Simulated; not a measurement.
BrH6N3Si (SMILES N[Si](N)(N)Br)

```xyz
11

Br    1.1077    2.1217    0.8492
N    -1.5167    0.6906   -0.0303
N     0.1243   -1.1377    1.1535
N     1.1253   -0.2172   -1.2102
Si    0.1296    0.2220    0.1194
H    -1.7545    1.6429   -0.2786
H    -2.2075    0.0257   -0.3593
H     0.9835   -1.6507    1.3108
H    -0.4822   -1.1476    1.9647
H     0.9143   -1.0476   -1.7520
H     1.5761    0.4979   -1.7672
```

Geometry: PBE0-D4/def2-SVP.

The calculation used isolated molecule in a Gaussian basis; Kohn-Sham density functional theory, functional PBE0.

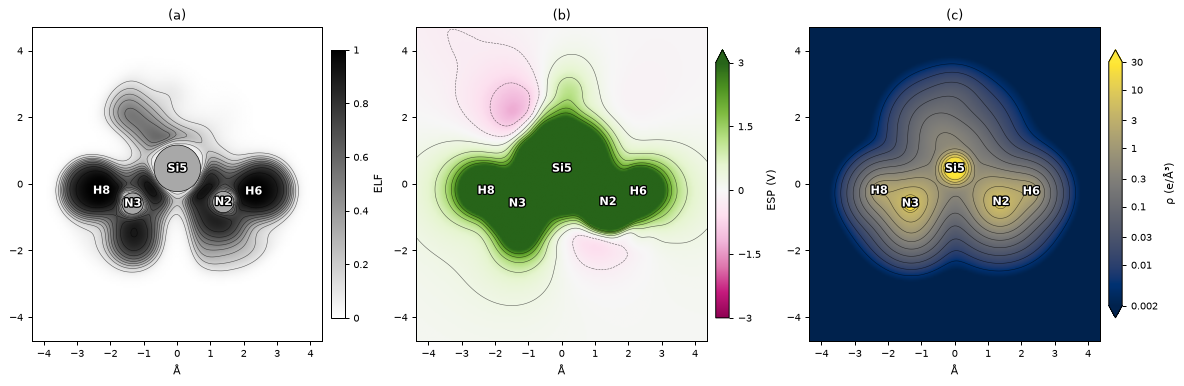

Figure 1. (a) ELF; (b) electrostatic potential; (c) total electron density on the plane of atoms Si5, N3 and H8. Grey discs cover the atomic cores in the ELF map.

Interpret the plot.

- Atoms in the plane: N, Si and H.
- Si–N (1.71 Å): the density is about 1.1 e/Å³ at the midpoint; the ELF peaks at about 0.95 between the atoms (a polar covalent bond).
- N–H (1.01 Å): the density is about 2.8 e/Å³ at the midpoint; the ELF climbs to about 1 towards the hydrogen, as it does in any bond to H; a covalent bond by its length.
- The ELF also peaks beside N2, away from the bonds: lone-pair regions.
- In this plane, outside the dense part of the molecule, the potential is most negative (−1.3 V) near N2 and N4, which lies off the plane.

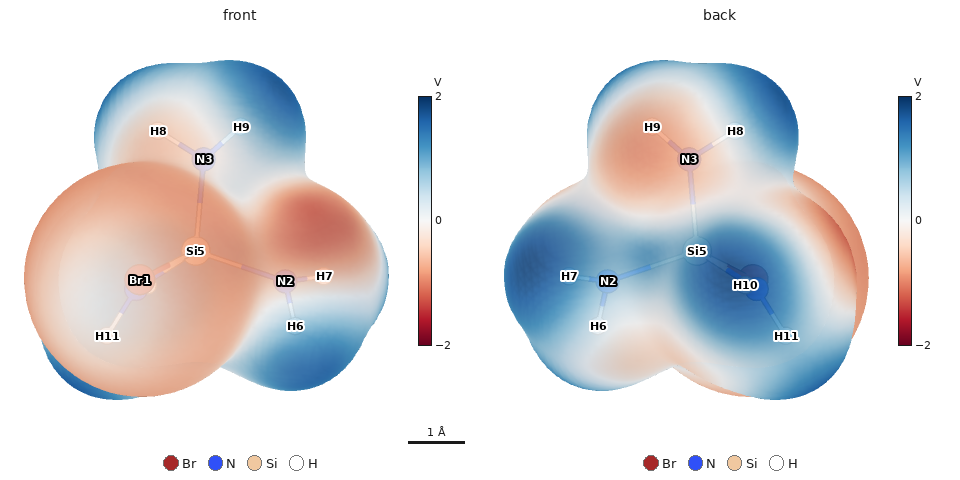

Figure 2. The molecular electrostatic potential painted on the density surface at 0.002 e/bohr³, seen from the front and from behind; red is negative and blue positive.

Describe the electrostatic potential map.

The most negative region (about −1.2 V, or −28 kcal/mol for a unit charge) lies over N2 and N4, the most positive (about +1.7 V, or +39 kcal/mol for a unit charge) over H7, H8, H9 and H10.

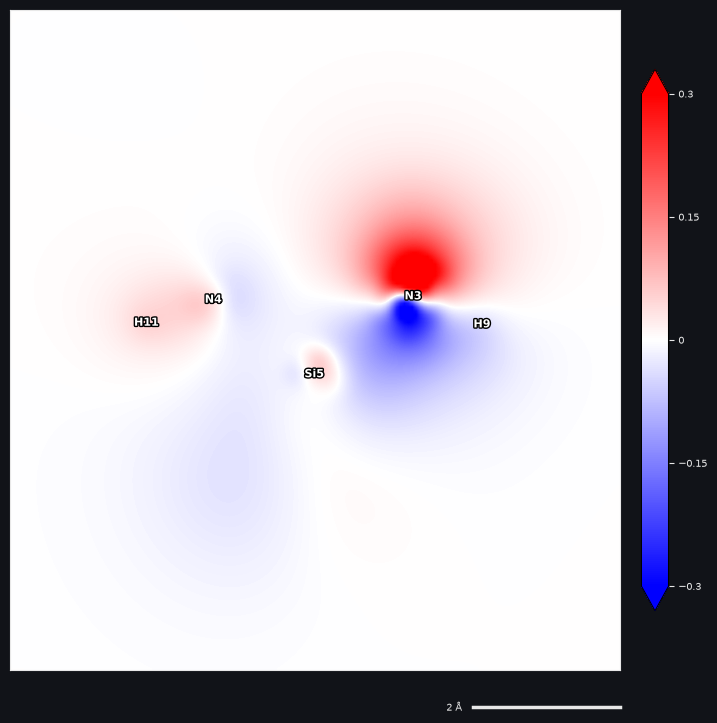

Figure 3. The HOMO−1 on the plane of atoms Si5, N3 and H9 (values in Å⁻³ᐟ²; the overall sign is arbitrary).

Describe this orbital and give its energy.

It lies mainly on N3 (about 45 %) and Br1 (about 40 %); largely a combination of lone pairs on N3 and Br1. Its energy is −7.66 eV.

Time and hardware: the run behind this (11 atoms in its input) needed 6.6 s on 2 threads of Arm Neoverse V2. Launch command: `dft run input.yaml --threads 2 --pin off --max-ram 5220MiB --events-out events.jsonl --progress --plain --runs-dir runs`. The host was shared, so the time is rough. The program was a development build.
